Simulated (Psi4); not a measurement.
# DLPNO-CCSD(T)/LANL2DZ (density fitting, core potential, density fitting for correlation, Cartesian functions, pno convergence tight) run of P3H3 (SMILES [pH]1[pH][pH]1)

What is the energy change on altering one bond length of P3H3 at DLPNO-CCSD(T)/LANL2DZ (density fitting, core potential, density fitting for correlation, Cartesian functions, pno convergence tight)? The job is set up through a Python script.

The calculation is run with Psi4 1.11.

1 further run of the same task is left out (set aside as unsound or not needed).

## 1. The molecule

P3H3 has 6 atoms, charge 0, and is taken as a singlet. SMILES: `[pH]1[pH][pH]1`. Geometry: relaxed at GFN2-xTB.

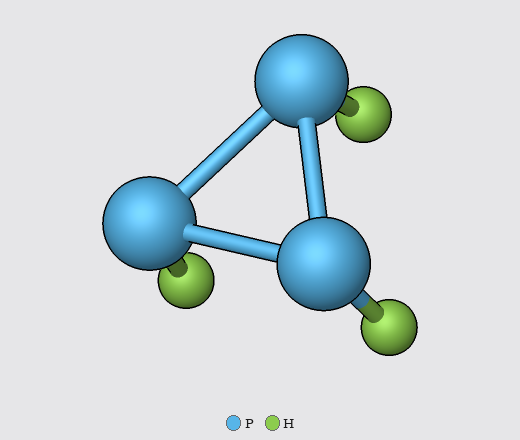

Viewed from a chosen angle; phosphorus blue, hydrogen green.

## 2. A single-point energy at DLPNO-CCSD(T)/LANL2DZ (density fitting, core potential, density fitting for correlation, Cartesian functions, pno convergence tight)

job.py reads:

```python
import psi4

psi4.set_memory('1600 MB')
psi4.set_num_threads(1)
psi4.set_output_file('h3p3.out', False)

m = psi4.geometry("""
0 1
P     -0.883160    -1.010910    -0.530650
P      1.264940    -0.613230    -0.328840
P     -0.065040    -0.357260     1.397420
H     -1.258410     0.252050    -1.006560
H      1.246420     0.715670    -0.771860
H     -0.304750     1.013670     1.240500
symmetry c1
""")

options = {'basis': 'LANL2DZ', 'num_frozen_docc': 0, 'pno_convergence': 'tight', 'scf_type': 'df'}
psi4.set_options(options)

energy_value, wavefunction = psi4.energy("dlpno-ccsd(t)", molecule=m, return_wfn=True)
print(f'dlpno-ccsd(t) energy: {energy_value:.10f} Eh')
for k, v in sorted(psi4.core.scalar_variables().items()):
    print(f'{k:45s} {v:18.10f}')
```

Launch:

```
$ python job.py
```

h3p3.out:

```text
[...]
    !!!  WARNING: ECP capability is in beta. Please check occupations closely.  !!!
[...]
  Running in c1 symmetry.
[...]
  Nuclear repulsion =   30.144717666881022
[...]
  Multiplicity = 1
[...]
  Nalpha       = 9
  Nbeta        = 9
[...]
    Number of basis functions: 30
[...]
   @DF-RHF iter   1:   -20.56858264554884   -1.62012e+00   4.93827e-03 ADIIS/DIIS
[...]
    Orbital Energies [Eh]
    ---------------------
    Doubly Occupied:
       1A     -1.049137     2A     -0.791779     3A     -0.791695
       4A     -0.612339     5A     -0.466370     6A     -0.466312
       7A     -0.427363     8A     -0.362789     9A     -0.362733
[...]
  @DF-RHF Final Energy:   -20.59292259225787
   => Energetics <=
    Nuclear Repulsion Energy =             30.1447176668810215
    One-Electron Energy =                 -90.8142485484874271
    Two-Electron Energy =                  40.0766082893485276
    Total Energy =                        -20.5929225922578780
[...]
 Multipole Moments:
 ------------------------------------------------------------------------------------
     Multipole            Electronic (a.u.)      Nuclear  (a.u.)        Total (a.u.)
 ------------------------------------------------------------------------------------
 L = 1.  Multiply by 2.5417464519 to convert [e a0] to [Debye]
 Dipole X            :          0.7780011           -0.9707601           -0.1927590
 Dipole Y            :         -4.8649282            6.0726757            1.2077474
 Dipole Z            :          1.3211936           -1.6486587           -0.3274650
 Magnitude           :                                                    1.2661134
[...]
   * WARNING: This answer will likely vary from one obtained by a energy('dlpno-mp2') call
                due to lack of a semi-canonical MP2 prescreening step in DLPNO-MP2, as well
[...]
  @LCCSD(T) iter   4:  -0.003991968973 -2.710e-08  4.044e-08        0
[...]
```

Standard output:

```text
dlpno-ccsd(t) energy: -20.7866856682 Eh
(T) CORRECTION ENERGY                              -0.0040000019
CC T1 DIAGNOSTIC                                    0.0082446239
CCSD CORRELATION ENERGY                            -0.1897630741
CCSD TOTAL ENERGY                                 -20.7826856663
CCSD(T) CORRELATION ENERGY                         -0.1937630760
CCSD(T) TOTAL ENERGY                              -20.7866856682
CURRENT CORRELATION ENERGY                         -0.1937630760
CURRENT ENERGY                                    -20.7866856682
CURRENT REFERENCE ENERGY                          -20.5929225923
DD SOLVATION ENERGY                                 0.0000000000
DLPNO DIPOLE ENERGY                                 0.0000000000
DLPNO LMP2 WEAK PAIR ENERGY                         0.0000000000
DLPNO PNO TRUNCATION ERROR                         -0.0000453979
DLPNO SC-LMP2 PAIR ENERGY                           0.0000000000
DLPNO SCREENED TRIPLETS ENERGY                      0.0000000000
DLPNO SEMICANONICAL (T0) ENERGY                    -0.0037586958
HF KINETIC ENERGY                                   9.2258845264
HF POTENTIAL ENERGY                               -29.8188071186
HF TOTAL ENERGY                                   -20.5929225923
HF VIRIAL RATIO                                     3.2320811119
MP2 CORRELATION ENERGY                             -0.1538507840
MP2 TOTAL ENERGY                                  -20.7467733763
NUCLEAR REPULSION ENERGY                           30.1447176669
ONE-ELECTRON ENERGY                               -90.8142485485
PCM POLARIZATION ENERGY                             0.0000000000
PE ENERGY                                           0.0000000000
SCF ITERATION ENERGY                              -20.5929225923
SCF ITERATIONS                                     10.0000000000
SCF TOTAL ENERGY                                  -20.5929225923
TWO-ELECTRON ENERGY                                40.0766082893
```

It took 97 s on 1 thread of AMD EPYC 7B13 (Zen 3), shared host; peak memory 0.34 GiB.

## 3. The distorted shape at the same level

run.py reads:

```python
import psi4

psi4.set_memory('1600 MB')
psi4.set_num_threads(1)
psi4.set_output_file('psi4.out', False)

molecule = psi4.geometry("""
P     -0.870196    -1.941170    -0.220526
P      1.277904    -1.543490    -0.018716
P     -0.052076    -1.287520     1.707544
H     -1.245446    -0.678210    -0.696436
H      1.246420     0.715670    -0.771860
H     -0.291786     0.083410     1.550624
symmetry c1
""")

psi4.set_options({
    'num_frozen_docc': 0,
    'pno_convergence': 'tight',
    'scf_type': 'df',
})

E = psi4.energy('dlpno-ccsd(t)/LANL2DZ')
print(f'dlpno-ccsd(t)/LANL2DZ energy: {E:.10f} Eh')
```

Launch:

```
$ python run.py
```

psi4.out:

```text
[...]
    !!!  WARNING: ECP capability is in beta. Please check occupations closely.  !!!
[...]
  Running in c1 symmetry.
[...]
  Nuclear repulsion =   28.938806665290500
[...]
  Multiplicity = 1
[...]
  Nalpha       = 9
  Nbeta        = 9
[...]
    Number of basis functions: 30
[...]
   @DF-RHF iter   1:   -20.45826210671520   -1.73015e+00   4.65865e-03 DIIS/ADIIS
[...]
    Orbital Energies [Eh]
    ---------------------
    Doubly Occupied:
       1A     -1.048030     2A     -0.797368     3A     -0.750095
       4A     -0.577596     5A     -0.474481     6A     -0.433239
       7A     -0.395578     8A     -0.368007     9A     -0.350707
[...]
  @DF-RHF Final Energy:   -20.48078902774066
   => Energetics <=
    Nuclear Repulsion Energy =             28.9388066652904996
    One-Electron Energy =                 -88.4489891475633385
    Two-Electron Energy =                  39.0293934545321761
    Total Energy =                        -20.4807890277406628
[...]
 Multipole Moments:
 ------------------------------------------------------------------------------------
     Multipole            Electronic (a.u.)      Nuclear  (a.u.)        Total (a.u.)
 ------------------------------------------------------------------------------------
 L = 1.  Multiply by 2.5417464519 to convert [e a0] to [Debye]
 Dipole X            :          0.6022744           -0.9906265           -0.3883521
 Dipole Y            :         -6.7494311            7.4982287            0.7487975
 Dipole Z            :          2.0350243           -2.1239002           -0.0888759
 Magnitude           :                                                    0.8481828
[...]
   * WARNING: This answer will likely vary from one obtained by a energy('dlpno-mp2') call
                due to lack of a semi-canonical MP2 prescreening step in DLPNO-MP2, as well
[...]
  @LCCSD(T) iter   4:  -0.006885758165 -2.118e-07  1.033e-07        1
[...]
```

On the terminal:

```text
dlpno-ccsd(t)/LANL2DZ energy: -20.7172525488 Eh
```

It took 1.7 min on 1 thread of AMD EPYC 7B13 (Zen 3), shared host; peak memory 0.34 GiB.

## 4. Summary of results

At DLPNO-CCSD(T)/LANL2DZ (density fitting, core potential, density fitting for correlation, Cartesian functions, pno convergence tight):

| quantity | value |
| --- | --- |
| first shape: total energy | -20.78669 Eh |
| first shape: HOMO energy (Hartree–Fock orbitals) | -9.87 eV |
| first shape: LUMO energy (Hartree–Fock orbitals) | 2.24 eV |
| first shape: HOMO–LUMO gap (Hartree–Fock orbitals) | 12.11 eV |
| first shape: correlation energy | -193.8 mEh |
| first shape: (T) correction | -4.00 mEh |
| first shape: T1 diagnostic | 0.008 |
| distorted shape: total energy | -20.71725 Eh |
| distorted shape: HOMO energy (Hartree–Fock orbitals) | -9.54 eV |
| distorted shape: LUMO energy (Hartree–Fock orbitals) | -0.51 eV |
| distorted shape: HOMO–LUMO gap (Hartree–Fock orbitals) | 9.04 eV |
| distorted shape: correlation energy | -236.5 mEh |
| distorted shape: (T) correction | -6.90 mEh |
| distorted shape: T1 diagnostic | 0.017 |
| energy change with the P2–H5 bond stretched from 1.401 to 2.382 Å | 1.889 eV |

One bond (distorted shape) is far stretched, which a spin-restricted single reference describes badly; perturbation theory on it can break down and give far too much correlation. With the P2–H5 bond stretched from 1.401 to 2.382 Å the energy rises by 1.89 eV (44 kcal/mol). The first shape isn't relaxed at this level, so the change isn't measured from a minimum. A restricted reference can't describe the breaking bond well at this length. The triples (first shape) make up 2.1 % of the correlation energy. The triples (distorted shape) make up 2.9 % of the correlation energy.
